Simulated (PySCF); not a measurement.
# Run report: Al₂H₃ClO, geometry relaxation

- system: Al₂H₃ClO
- method: RKS PBE0-D4/def2-TZVP, density fitting (PySCF 2.14.0)

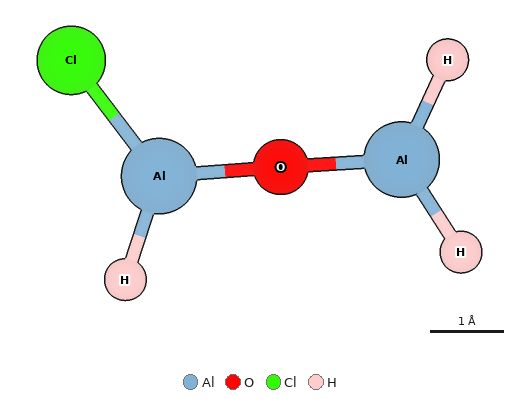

The input geometry (ball-and-stick view, seen on its broad side). Sticks mark near contacts. Bond lengths as drawn: Al–Cl 2.02 Å, Al–H 1.51 to 1.53 Å and Al–O 1.68 to 1.69 Å.

Key numbers

- outcome: converged
- total energy: −27806.0901 eV
- largest force (length of the vector) at the end: 0.001 eV/Å
- hardware: 2 threads of AMD EPYC, 122 GiB of memory available, shared host
- wall time: 8.3 min (CPU time 15 min)
- peak memory: 1.5 GiB

Input
```python
import json, numpy as np
from pyscf import gto, scf, dft, mp, cc
EV, BOHR = 27.211386245988, 0.529177210903
mol = gto.M(atom="""
Al -0.974250 0.594240 1.283990
O -0.008460 0.041060 0.022420
Al 0.981950 -0.502470 -1.240820
Cl 0.799460 -2.333590 -2.068460
H -1.966690 -0.383890 1.924240
H -0.825890 2.047260 1.744500
H 1.993890 0.537390 -1.665870
""", basis="def2-tzvp", charge=0, spin=0, max_memory=4335, verbose=0)
def mean_field(mol, dm=None):
    mf = dft.RKS(mol, xc="pbe0").density_fit()
    mf.conv_tol = 1e-9; mf.grids.level = 4
    mf.kernel(dm0=dm)
    if not mf.converged: mf = mf.newton().run(mf.mo_coeff, mf.mo_occ)
    assert mf.converged
    return mf
def d4(mol):
    from pyscf.dispersion.dftd4 import DFTD4Dispersion
    real = gto.M(atom=[(mol.atom_pure_symbol(i), mol.atom_coord(i)) for i in range(7)], unit='B', charge=mol.charge, spin=None, basis='def2-svp', verbose=0)
    r = DFTD4Dispersion(real, xc="pbe0", atm=True).get_dispersion(grad=True); return r["energy"], r["gradient"]
def energy_and_gradient(mol, dm=None):
    mf = mean_field(mol, dm); e, g = d4(mol)
    return mf, (mf.e_tot + e) * EV, (mf.nuc_grad_method().kernel()[:7] + g) * EV / BOHR
out = {}
# rational-function steps on a BFGS-updated Hessian; the first Hessian (eV/A^2) comes from GFN2-xTB
H = np.load("h0.npy"); x = mol.atom_coords(unit="A").ravel(); dm = old = None; trust = 0.2; steps = []
for it in range(90):
    mol.set_geom_(x.reshape(-1, 3), unit="A"); mf, e, g = energy_and_gradient(mol, dm); g = g.ravel(); dm = mf.make_rdm1()
    print(f"relax step {it + 1}: E = {e:.6f} eV, largest force component {abs(g).max():.4f} eV/A", flush=True); steps.append([e, x.reshape(-1, 3).tolist(), (-g).reshape(-1, 3).tolist()])
    if abs(g).max() < 0.008: out['converged'] = True; break
    if old is not None:
        s, z = x - old[0], g - old[1]
        if s @ z > 1e-8: H = H + np.outer(z, z) / (s @ z) - np.outer(H @ s, H @ s) / (s @ H @ s)
        trust = max(0.03, trust / 2) if e > old[2] + 1e-4 else min(0.35, trust * 1.3)
    w, V = np.linalg.eigh(H); w = np.maximum(abs(w), 0.08); f = V.T @ g; M = np.diag(np.append(w, 0.0)); M[-1, :-1] = M[:-1, -1] = f
    dx = V @ (-f / (w - np.linalg.eigvalsh(M)[0])); big = np.linalg.norm(dx.reshape(-1, 3), axis=1).max(); dx *= min(1, trust / big)
    old = (x, g, e); x = x + dx
out.update(energy=e, forces=steps[-1][2], positions=steps[-1][1], steps=steps)
out['s2'] = mf.spin_square()[0]; out['nelec'] = mol.nelec
print(f"Total energy {out['energy']:.6f} eV, <S^2> {out['s2']:.4f}")
json.dump(out, open("out.json", "w"), default=float)
```

Launched with:
```bash
OMP_NUM_THREADS=2 python run.py
```

The program's output
```
relax step 1: E = -27805.892739 eV, largest force component 1.4108 eV/A
relax step 2: E = -27806.042616 eV, largest force component 0.3196 eV/A
relax step 3: E = -27806.047895 eV, largest force component 0.0926 eV/A
relax step 4: E = -27806.049840 eV, largest force component 0.0290 eV/A
relax step 5: E = -27806.052291 eV, largest force component 0.0805 eV/A
relax step 6: E = -27806.054304 eV, largest force component 0.0939 eV/A
relax step 7: E = -27806.056420 eV, largest force component 0.0672 eV/A
relax step 8: E = -27806.058431 eV, largest force component 0.1668 eV/A
relax step 9: E = -27806.056637 eV, largest force component 0.1792 eV/A
relax step 10: E = -27806.061016 eV, largest force component 0.1331 eV/A
relax step 11: E = -27806.051047 eV, largest force component 0.3792 eV/A
relax step 12: E = -27806.067177 eV, largest force component 0.0552 eV/A
relax step 13: E = -27806.069206 eV, largest force component 0.1552 eV/A
relax step 14: E = -27806.072600 eV, largest force component 0.1476 eV/A
relax step 15: E = -27806.076656 eV, largest force component 0.1230 eV/A
relax step 16: E = -27806.078649 eV, largest force component 0.2476 eV/A
relax step 17: E = -27806.081973 eV, largest force component 0.1201 eV/A
relax step 18: E = -27806.064627 eV, largest force component 0.4009 eV/A
relax step 19: E = -27806.084507 eV, largest force component 0.0536 eV/A
relax step 20: E = -27806.083138 eV, largest force component 0.2364 eV/A
relax step 21: E = -27806.086084 eV, largest force component 0.1080 eV/A
relax step 22: E = -27806.085965 eV, largest force component 0.0992 eV/A
relax step 23: E = -27806.088000 eV, largest force component 0.0342 eV/A
relax step 24: E = -27806.088559 eV, largest force component 0.0509 eV/A
relax step 25: E = -27806.089115 eV, largest force component 0.0514 eV/A
relax step 26: E = -27806.089647 eV, largest force component 0.0261 eV/A
relax step 27: E = -27806.089887 eV, largest force component 0.0146 eV/A
relax step 28: E = -27806.089926 eV, largest force component 0.0245 eV/A
relax step 29: E = -27806.090025 eV, largest force component 0.0144 eV/A
relax step 30: E = -27806.090045 eV, largest force component 0.0120 eV/A
relax step 31: E = -27806.090062 eV, largest force component 0.0013 eV/A
```

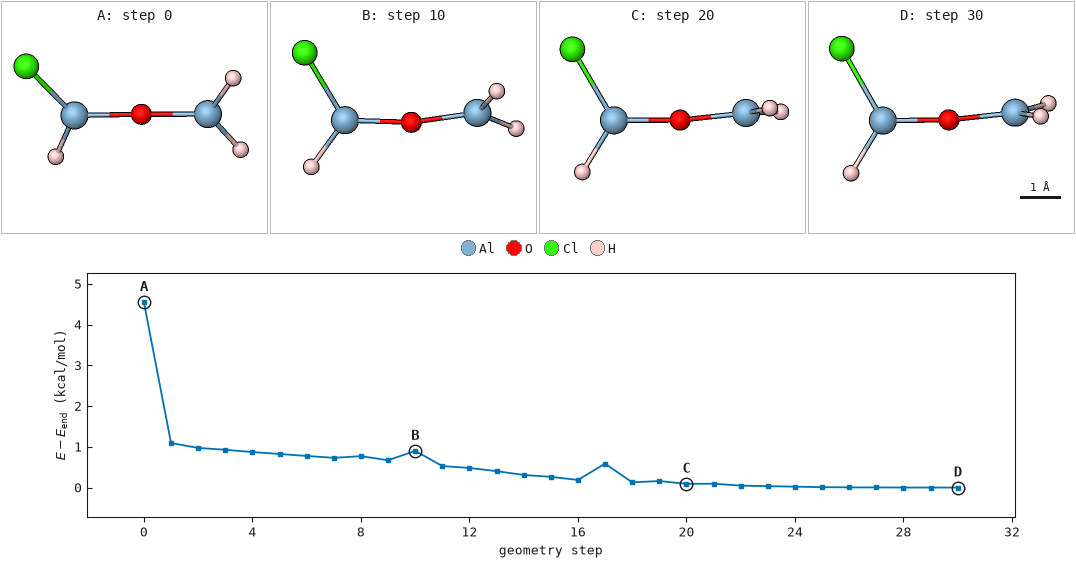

Frames of the relaxation (ball-and-stick view, seen at a tilt) above the curves, on which the letters mark them (the first geometry is step 0 here and step 1 in the log).

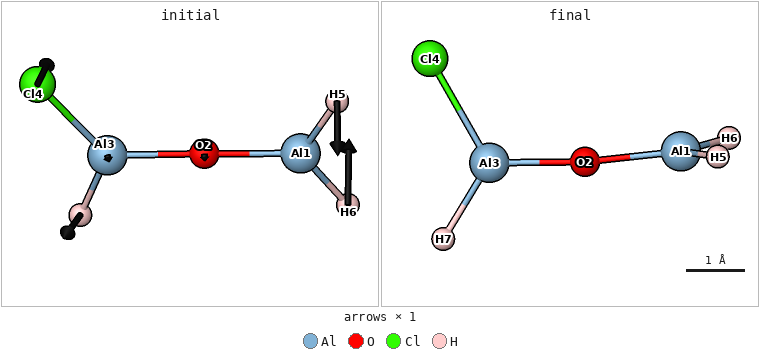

Before (left) and after (right) the relaxation, at one scale (ball-and-stick view, seen at a tilt). The black arrows give the displacements, at true length. After 30 geometry steps the energy has fallen by 4.55 kcal/mol. The largest force component goes from 1.4 to 0.0013 eV/Å. H6 moves most after the best rigid fit: 1.23 Å. By element the largest moves are H 1.23 Å, Cl 0.97 Å, O 0.14 Å, Al 0.14 Å. Among the contacts that change: Al3–Cl4 2.018 → 2.094 Å, Al3–H7 1.512 → 1.567 Å, Al1–H5 1.533 → 1.581 Å, O2–Al3 1.695 → 1.669 Å. Among the angles that change: O2–Al3–H7 112.3° → 122.0°, Cl4–Al3–H7 124.7° → 119.4°, Al1–O2–Al3 179.2° → 174.3°. (Atoms are counted from 1 in the order of the input.)

```
Total energy -27806.090062 eV, <S^2> 0.0000
```

Trajectory as extended XYZ (Å, eV, eV/Å), 14 of the 31 frames kept, from step=1 to step=31
```
7
Properties=species:S:1:pos:R:3:forces:R:3 step=1 energy=-27805.89274
Al   -0.9742    0.5942    1.2840    0.3276  -0.2808  -0.4724
O    -0.0085    0.0411    0.0224    0.2331  -0.4022  -0.4428
Al    0.9819   -0.5025   -1.2408   -0.7817   1.2078   1.4108
Cl    0.7995   -2.3336   -2.0685   -0.1300  -1.2177  -0.5407
H    -1.9667   -0.3839    1.9242   -0.4767  -0.4680   0.3126
H    -0.8259    2.0473    1.7445    0.0888   0.7317   0.2121
H     1.9939    0.5374   -1.6659    0.7387   0.4297  -0.4790
7
Properties=species:S:1:pos:R:3:forces:R:3 step=3 energy=-27806.04789
Al   -1.0091    0.5510    1.2953   -0.0100  -0.0023   0.0041
O    -0.0135    0.0406    0.0338    0.0630   0.0132  -0.0519
Al    1.0086   -0.4060   -1.2135   -0.0926  -0.0102   0.0887
Cl    0.7715   -2.3035   -2.0673    0.0182   0.0258  -0.0094
H    -2.0007   -0.4933    1.9504    0.0177   0.0140  -0.0075
H    -0.8986    2.0598    1.7634   -0.0080  -0.0259  -0.0074
H     2.1267    0.5529   -1.7477    0.0108  -0.0154  -0.0161
7
Properties=species:S:1:pos:R:3:forces:R:3 step=6 energy=-27806.05430
Al   -1.0127    0.5564    1.2915    0.0193   0.0256  -0.0097
O     0.0537    0.1518    0.0458   -0.0566   0.0003   0.0581
Al    1.0279   -0.3962   -1.1939    0.0785  -0.0286  -0.0939
Cl    0.6072   -2.2403   -2.1048   -0.0016   0.0794   0.0451
H    -1.8470   -0.5949    1.9912    0.0387   0.0393  -0.0237
H    -1.1117    2.0855    1.7012   -0.0123  -0.0704  -0.0172
H     2.2611    0.4315   -1.7127   -0.0645  -0.0447   0.0405
7
Properties=species:S:1:pos:R:3:forces:R:3 step=8 energy=-27806.05843
Al   -1.0057    0.5583    1.2739   -0.0888   0.0859   0.1284
O     0.1006    0.2152    0.0504    0.0447  -0.0455  -0.0710
Al    1.0519   -0.3892   -1.1843   -0.0187  -0.0217  -0.0123
Cl    0.4938   -2.1857   -2.1144    0.0145   0.0674   0.0267
H    -1.7183   -0.6519    2.0194    0.0566   0.1012  -0.0475
H    -1.2599    2.0911    1.6276    0.0043  -0.1668  -0.0375
H     2.3435    0.3549   -1.6717   -0.0113  -0.0224   0.0119
7
Properties=species:S:1:pos:R:3:forces:R:3 step=10 energy=-27806.06102
Al   -1.0152    0.5330    1.2656   -0.0707  -0.0126   0.0715
O     0.0774    0.1587    0.0418   -0.0257   0.0686   0.0353
Al    1.0617   -0.3860   -1.1863    0.0629   0.0143   0.0290
Cl    0.5282   -2.1291   -2.1957   -0.0471  -0.1331  -0.1095
H    -1.7026   -0.6607    2.0420    0.0051   0.0134   0.0175
H    -1.2926    2.0569    1.5815   -0.0048   0.0023  -0.0119
H     2.3756    0.3568   -1.5822    0.0815   0.0473  -0.0323
7
Properties=species:S:1:pos:R:3:forces:R:3 step=13 energy=-27806.06921
Al   -1.0249    0.5203    1.2502   -0.1472   0.0415   0.1552
O     0.0838    0.1451    0.0430    0.0351   0.0461  -0.0285
Al    1.0929   -0.3918   -1.1705    0.1267  -0.0098  -0.0273
Cl    0.4769   -2.0257   -2.3235   -0.0007  -0.0035  -0.0419
H    -1.6019   -0.6759    2.1226    0.0350   0.1041  -0.0343
H    -1.4233    2.0469    1.4583    0.0243  -0.1402  -0.0250
H     2.4885    0.2773   -1.4492   -0.0723  -0.0384   0.0025
7
Properties=species:S:1:pos:R:3:forces:R:3 step=15 energy=-27806.07666
Al   -1.0251    0.5082    1.2581    0.1230  -0.1088  -0.0502
O     0.1074    0.1542    0.0526   -0.0213  -0.0382   0.0281
Al    1.1192   -0.3915   -1.1635   -0.1137  -0.0171   0.0198
Cl    0.4321   -1.9134   -2.4364    0.0241   0.0654   0.0461
H    -1.5140   -0.6585    2.2163    0.0335   0.0530  -0.0589
H    -1.5056    2.0037    1.3861   -0.0458   0.0513  -0.0030
H     2.5509    0.2028   -1.3914    0.0014  -0.0059   0.0180
7
Properties=species:S:1:pos:R:3:forces:R:3 step=17 energy=-27806.08197
Al   -1.0080    0.5016    1.2600   -0.0998   0.0379   0.1006
O     0.1190    0.1262    0.0672    0.0363  -0.0373  -0.0594
Al    1.1192   -0.4018   -1.1611    0.0224  -0.0698  -0.0619
Cl    0.3814   -1.8210   -2.5275    0.0561   0.1201   0.0931
H    -1.4132   -0.6301    2.2989    0.0331   0.0847  -0.0626
H    -1.5899    1.9787    1.2843    0.0199  -0.0956   0.0057
H     2.5912    0.1309   -1.3046   -0.0673  -0.0403  -0.0149
7
Properties=species:S:1:pos:R:3:forces:R:3 step=19 energy=-27806.08451
Al   -1.0076    0.5072    1.2560   -0.0177  -0.0375   0.0528
O     0.1300    0.1322    0.0701   -0.0065   0.0153   0.0069
Al    1.1310   -0.4037   -1.1531   -0.0378  -0.0304  -0.0102
Cl    0.3782   -1.8060   -2.5156    0.0063   0.0139  -0.0034
H    -1.3887   -0.6203    2.3037    0.0149   0.0536  -0.0330
H    -1.6176    1.9669    1.2736    0.0034  -0.0235  -0.0109
H     2.6011    0.1073   -1.3079    0.0382   0.0082  -0.0016
7
Properties=species:S:1:pos:R:3:forces:R:3 step=22 energy=-27806.08596
Al   -1.0073    0.5115    1.2533    0.0492  -0.0992   0.0249
O     0.1344    0.1205    0.0751   -0.0225   0.0369   0.0304
Al    1.1439   -0.4144   -1.1415    0.0130   0.0401   0.0517
Cl    0.3803   -1.7634   -2.5403   -0.0369  -0.0662  -0.0837
H    -1.3481   -0.5844    2.3433    0.0016   0.0227  -0.0113
H    -1.6550    1.9480    1.2273   -0.0260   0.0548  -0.0211
H     2.6308    0.0588   -1.2657    0.0219   0.0105   0.0102
7
Properties=species:S:1:pos:R:3:forces:R:3 step=24 energy=-27806.08856
Al   -0.9964    0.5051    1.2714   -0.0509   0.0406   0.0200
O     0.1354    0.0953    0.0928    0.0199  -0.0258  -0.0209
Al    1.1401   -0.4240   -1.1354    0.0239  -0.0179  -0.0230
Cl    0.3572   -1.6898   -2.6133    0.0155   0.0390   0.0379
H    -1.2929   -0.5375    2.4255    0.0145   0.0264  -0.0236
H    -1.6934    1.9239    1.1616    0.0159  -0.0488   0.0127
H     2.6480    0.0057   -1.2095   -0.0389  -0.0136  -0.0014
7
Properties=species:S:1:pos:R:3:forces:R:3 step=26 energy=-27806.08965
Al   -1.0027    0.5100    1.2725    0.0037  -0.0103   0.0109
O     0.1374    0.0837    0.1060   -0.0159   0.0139   0.0217
Al    1.1464   -0.4346   -1.1182    0.0055   0.0098   0.0111
Cl    0.3463   -1.6477   -2.6236   -0.0092  -0.0173  -0.0261
H    -1.2590   -0.4989    2.4645    0.0020   0.0193  -0.0161
H    -1.7391    1.9019    1.1232    0.0058  -0.0159  -0.0014
H     2.6614   -0.0402   -1.1706    0.0072   0.0006   0.0019
7
Properties=species:S:1:pos:R:3:forces:R:3 step=29 energy=-27806.09003
Al   -1.0057    0.5110    1.2885   -0.0073   0.0144  -0.0070
O     0.1326    0.0744    0.1249    0.0012  -0.0020  -0.0018
Al    1.1384   -0.4383   -1.1048    0.0007  -0.0004   0.0001
Cl    0.3274   -1.6038   -2.6444    0.0000   0.0021   0.0019
H    -1.2364   -0.4663    2.5086    0.0000  -0.0036   0.0065
H    -1.7693    1.8835    1.1040    0.0044  -0.0091   0.0024
H     2.6618   -0.0734   -1.1372    0.0000  -0.0008  -0.0003
7
Properties=species:S:1:pos:R:3:forces:R:3 step=31 energy=-27806.09006
Al   -1.0090    0.5140    1.2947    0.0002  -0.0006   0.0013
O     0.1295    0.0748    0.1321    0.0004   0.0000  -0.0004
Al    1.1350   -0.4381   -1.0978    0.0007   0.0005   0.0004
Cl    0.3195   -1.5910   -2.6442   -0.0003   0.0001  -0.0001
H    -1.2305   -0.4553    2.5235    0.0000   0.0001   0.0004
H    -1.7806    1.8799    1.1023   -0.0010   0.0011  -0.0002
H     2.6608   -0.0825   -1.1259   -0.0010  -0.0004   0.0004
```
